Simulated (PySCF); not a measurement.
C$_{5}$H$_{15}$NSi$_{2}$

Input file:

```
{"job": {"kind": "nmr", "xc": "PBE0", "basis": "pcSseg-1"}, "charge": 0, "multiplicity": 1}
C     -2.359522    -1.198790     0.556958
N     -1.636896    -0.226833    -0.224968
C     -2.478058     0.419046    -1.198277
Si    -0.276813     0.612210     0.424034
C      0.909145    -0.638356     1.246865
C      2.334973    -0.143163     1.009989
C      2.608548     0.108291    -0.474669
Si     1.248089     1.254131    -1.178737
H     -1.679570    -1.689452     1.247266
H     -3.171031    -0.738170     1.133650
H     -2.798776    -1.951913    -0.103634
H     -2.936015    -0.330870    -1.849369
H     -1.880044     1.095364    -1.804495
H     -3.283449     0.995523    -0.725435
H     -0.632676     1.626050     1.451136
H      0.797846    -1.627600     0.799015
H      0.739913    -0.752095     2.317499
H      2.482394     0.788588     1.564346
H      3.054642    -0.869581     1.402698
H      3.612092     0.516356    -0.597398
H      2.595244    -0.848057    -1.001512
H      1.701390     2.650365    -1.105237
H      1.043822     0.975940    -2.606708
```

Launched as:

```sh
OMP_NUM_THREADS=1 python probes_run.py task.json out
```

Geometry: GFN2-xTB.

These are results of PBE0/pcSseg-1, SCF density, gas phase, non-relativistic in PySCF 2.14.0, not measurements.

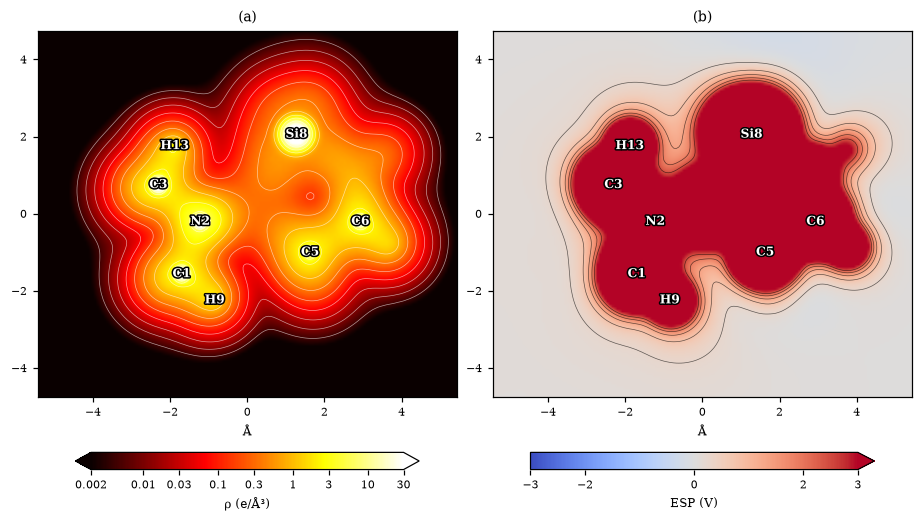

Figure 1. (a) total electron density; (b) molecular electrostatic potential on the plane of atoms N2, C3 and H13.

Question: What does the map show?

Answer: The plane passes through C, N, Si and H nuclei.
C–N (1.44 Å): ρ at the midpoint is about 1.9 e/Å³.
C–C (1.53 Å): ρ at the midpoint is about 1.6 e/Å³.
C–H (1.09 Å): the density is about 2 e/Å³ at the midpoint.
The potential has no marked negative region in this plane.

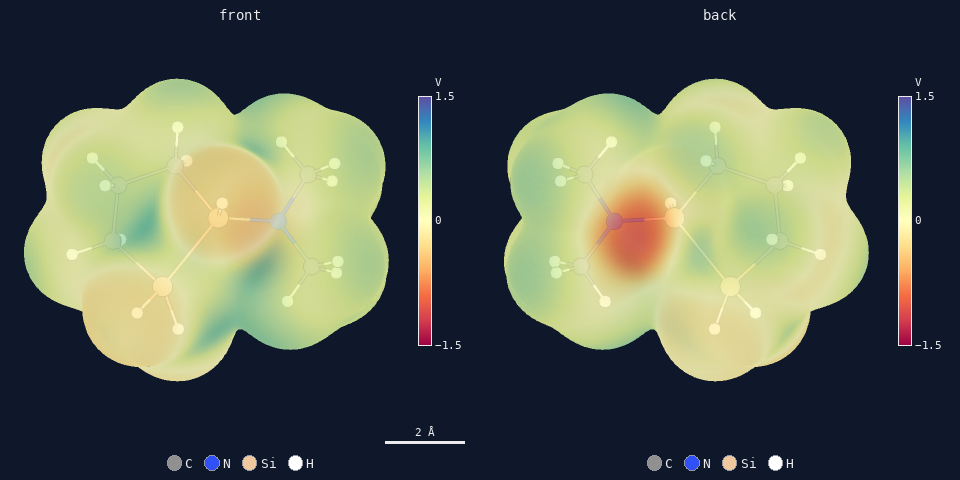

Figure 2. The molecular electrostatic potential painted on the density surface at 0.002 e/bohr³, seen from the front and from behind; the colour scale runs from red (negative) to blue (positive).

Question: Which sites attract a positive test charge, and which a negative one?

Answer: A positive charge is drawn to the negative regions and a negative charge to the positive ones. The most negative region (about −1.0 V) lies over N2, the most positive (about +0.8 V) over Si4 and Si8.

Cost: the PBE0/pcSseg-1 NMR shielding run behind this (23 atoms in its input) needed 1.7 min of wall time on one thread of Arm Neoverse N1, with a peak memory of 1 GiB. The host was shared with other jobs, which can slow a run.
